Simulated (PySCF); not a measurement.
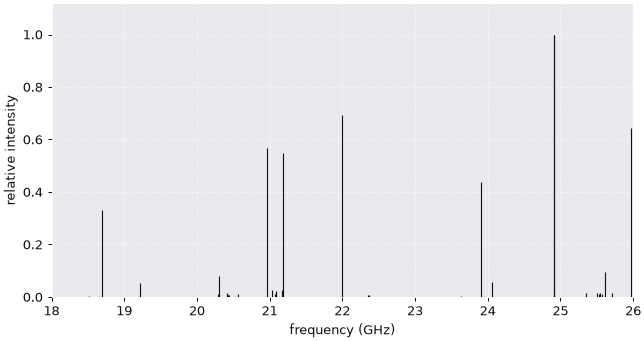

C₂H₆O₃S, SMILES COS(C)(=O)=O. Simulated rotational absorption lines between 18 and 26 GHz at 2 K: rigid rotor with the equilibrium constants and dipole of one optimised conformer (PBE0-D3(BJ)/def2-SVP, PySCF 2.14.0), commonest isotopes; no centrifugal distortion, hyperfine structure, internal rotation or nuclear-spin weights; lines within 1 MHz of each other are summed.

**What are the rotational constants, and what kind of rotor is it?**

Rotational constants A, B, C = 4.471, 2.589, 2.519 GHz; Ray's κ = −0.93, a near-prolate asymmetric top.

**Which dipole components drive the lines?**

|μa|, |μb|, |μc| = 0.35, 2.89, 0.05 D; b-type lines carry 97 % of the intensity in this range.

Caveats: coarse grid, loose stop and no frequency check, small forces are noise and the end may be a saddle.

Run time: the PBE0-D3(BJ)/def2-SVP geometry optimisation behind this (12 atoms in its input) needed 58 s of wall time on one thread of Arm Neoverse V2, with a peak memory of 0.5 GiB. The host was shared with other jobs, which can slow a run.
